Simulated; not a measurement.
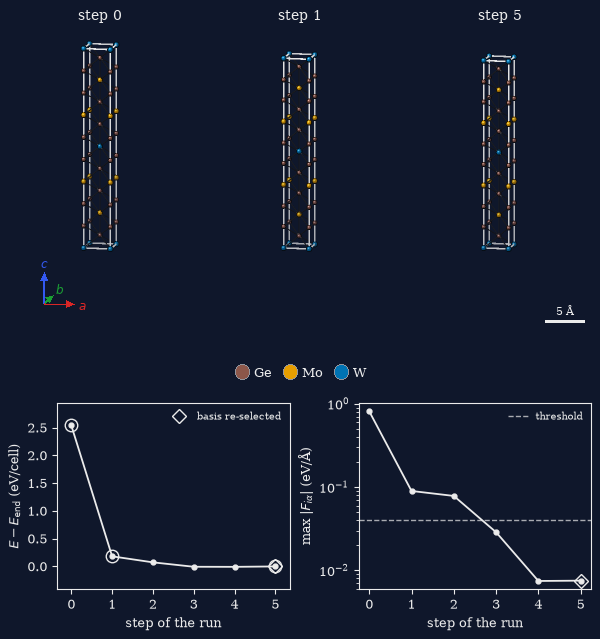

Frames of a relaxation of solid Ge$_{6}$Mo$_{2}$W (a generated structure, set up in I4/mmm) (coarse preliminary run), marked on the history of the run. A ball-and-stick model of the conventional cell (2 times the calculation's cell), seen slightly off an axis. Lengths and directions refer to the drawn axes.

Theory: DFT PBE, scalar-relativistic, plane waves, PAW. Set-up: plane-wave cutoff 420 eV; k-point mesh 6 × 6 × 6; occupations gaussian; smearing width 0.1 eV; no spin polarisation; cell and atoms relaxed; force threshold 0.04 eV/Å; at most 70 steps.

**What happens along the run?**

Over 4 accepted moves (5 points after the start) the energy falls by 2.540 eV per cell of the calculation. The largest force component goes from 0.81 to 0.0075 eV/Å. The pressure goes from −20.86 to −0.03 GPa. At 1 point the geometry stayed and the basis and grid were re-selected for the new cell (energy shift of 7.4 meV per cell of the calculation at most each time). The largest moves relative to the cell, 0.046 Å, are those of Ge atoms. By element the largest moves are Ge 0.046 Å, Mo 0.002 Å. W stays in place. The volume changes by −18.0 %, with a = b 3.574 → 3.338 Å (−6.6 %), c 26.459 → 24.871 Å (−6.0 %). Some distances before and after: Ge–Ge 2.940 → 2.679 Å, Ge–Mo 2.924 → 2.711 Å, Ge–W 2.924 → 2.719 Å, Ge–Ge 2.923 → 2.776 Å. The space group stays I4/mmm (No. 139). Energy changes below include the shifts from bases selected anew. From step 0 to 1: Ge atoms move most (0.05 Å), volume −13.6 %, energy −2.358 eV per cell of the calculation. From step 1 to 5: volume −5.0 %, energy −0.182 eV per cell of the calculation.

| step | E − E(0), meV/atom | largest force component, eV/Å | pressure, GPa | volume, Å³/atom | note |
| --- | --- | --- | --- | --- | --- |
| 0 | 0.00 | 0.8109 | -20.86 | 18.779 |  |
| 1 | -262.04 | 0.0897 | -7.53 | 16.216 |  |
| 2 | -274.09 | 0.0782 | 5.25 | 14.948 |  |
| 3 | -282.94 | 0.0287 | -0.36 | 15.434 |  |
| 4 | -283.10 | 0.0075 | -0.02 | 15.399 |  |
| 5 | -282.27 | 0.0075 | -0.03 | 15.399 | same geometry, new basis |

The PBE cell relaxation behind this (9 atoms in its input) took 40 s of wall time on 4 threads of Intel Xeon at 2.7 GHz, with a peak memory of 0.84 GiB. Launch command: `dft run input.yaml --threads 4 --pin off --max-ram 8192MiB --backend cpu --events-out ev --progress --plain --runs-dir out`. The host was shared, so the time is rough. The program was a development build.
